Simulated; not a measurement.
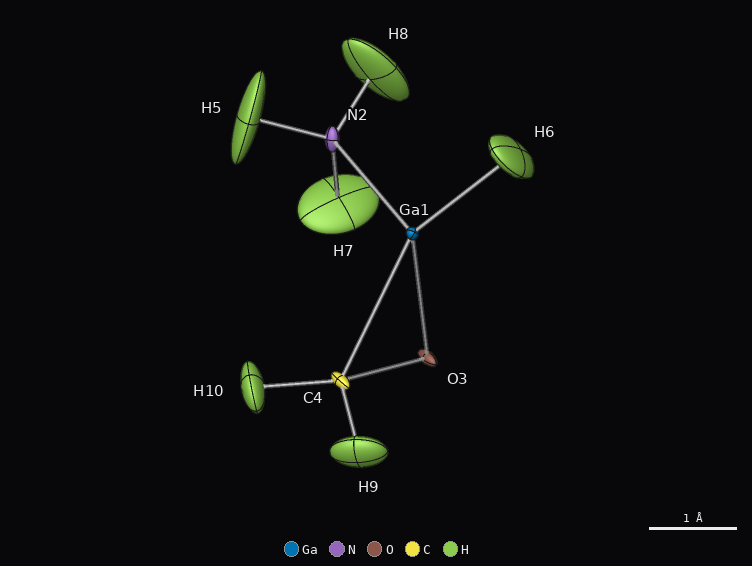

Displacement ellipsoids at the 50 % level, from the internal vibrations of the free molecule (harmonic, no overall translation or rotation; no half-axis is drawn under 0.075 Å). Vibrations computed with RKS PBE0-D4/def2-TZVP. Temperature: 400 K.

Question. Which atom has the largest mean-square displacement?

Answer. H5, with U_eq = 0.0617 Å².

Question. Does H5 move more along its bond or across it?

Answer. Across it: the root-mean-square amplitude is 0.090 Å along the bond and up to 0.373 Å across, since bending and torsion are softer than stretching.

Give the displacement parameters, one line for each set of equivalent atoms.

```tsv
atom	U_eq (Å²)	rms amplitudes (Å)
Ga1	0.00066	0.015, 0.020, 0.037
N2	0.0055	0.053, 0.063, 0.099
O3	0.0053	0.032, 0.053, 0.110
C4	0.0050	0.045, 0.048, 0.103
H5	0.0617	0.089, 0.195, 0.373
H6	0.0369	0.094, 0.194, 0.253
H7	0.0592	0.094, 0.253, 0.324
H8	0.0611	0.098, 0.211, 0.360
H9	0.0280	0.098, 0.156, 0.223
H10	0.0279	0.088, 0.153, 0.229
```

The PBE0-D4/def2-TZVP vibrational analysis behind this (10 atoms in its input) took 2.1 min of wall time on 4 threads of Arm Neoverse V1. The command was `dft run in.yaml --threads 4 --pin off --events-out ev --progress --plain --max-ram 9574MiB`. The host was shared, so the time is rough. The program was a development build.
